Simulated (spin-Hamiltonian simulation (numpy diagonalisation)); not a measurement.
# Zeeman diagram of Ni²⁺

Levels of a spin Hamiltonian for Ni²⁺ with the field along z. Spin S = 1; g = 2.1326; D = −1370 MHz; A(⁶¹Ni) = 21.9 MHz.

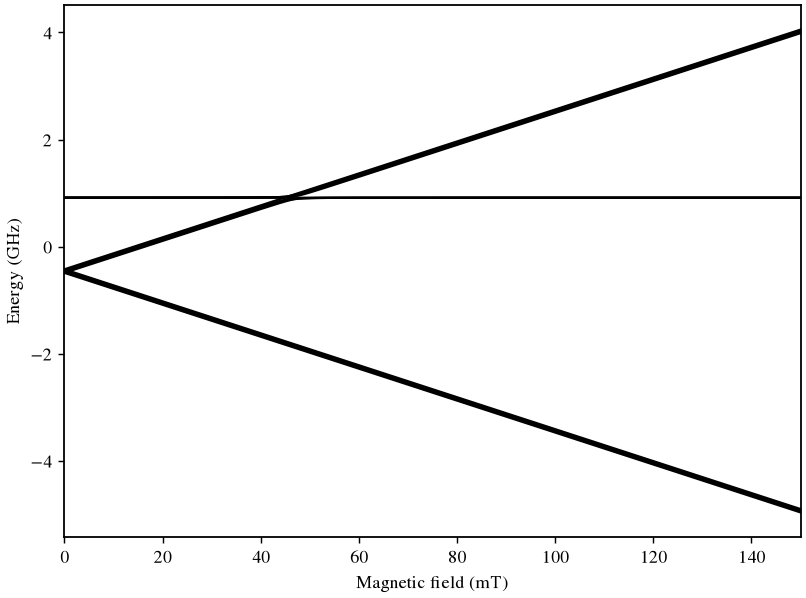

The diagram has 12 levels: 2S + 1 = 3 for the electron spin times 2I + 1 = 4 for the ⁶¹Ni nucleus. At zero field they fall into six groups between 0 and 1400 MHz above the lowest.

Values given without a source come from calculations.
